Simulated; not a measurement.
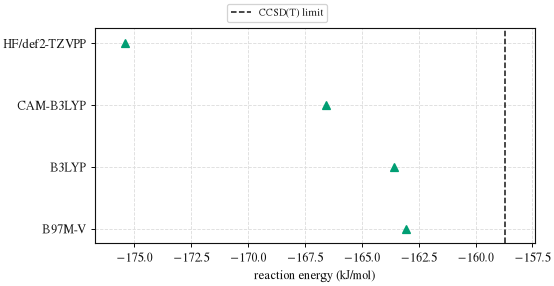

Electronic reaction energy of C₂H₇AlO (C[CH2][AlH][OH]) + CH₃FO (OCF) → CH₄AlFO₂ ([OH][AlH][O]CF) + C₂H₆ (CC) (SMILES in brackets) at several levels (functionals in def2-TZVPP unless a basis is named), isolated molecules at PBE0-D4 triple-zeta geometries, minima by their frequencies, no zero-point or thermal terms. The line is frozen-core CCSD(T) at the basis limit (MP2 extrapolated from triple and quadruple zeta, plus CCSD(T) less MP2 in a smaller set). No dispersion term is added to CAM-B3LYP and B3LYP.

Q: What range do the values span, the line included?

A: From −175.4 kJ/mol (HF/def2-TZVPP) to −158.7 kJ/mol (CCSD(T) limit).

Q: What do zero-point energy and temperature add?

A: Zero-point change 2.0 kJ/mol; at 298.15 K and 1 bar the CCSD(T) limit plus thermal terms gives an enthalpy of reaction of −156.5 and a free energy of −151.6 kJ/mol (harmonic PBE0-D4 modes, ideal gas).

Note: one conformer of each flexible molecule.
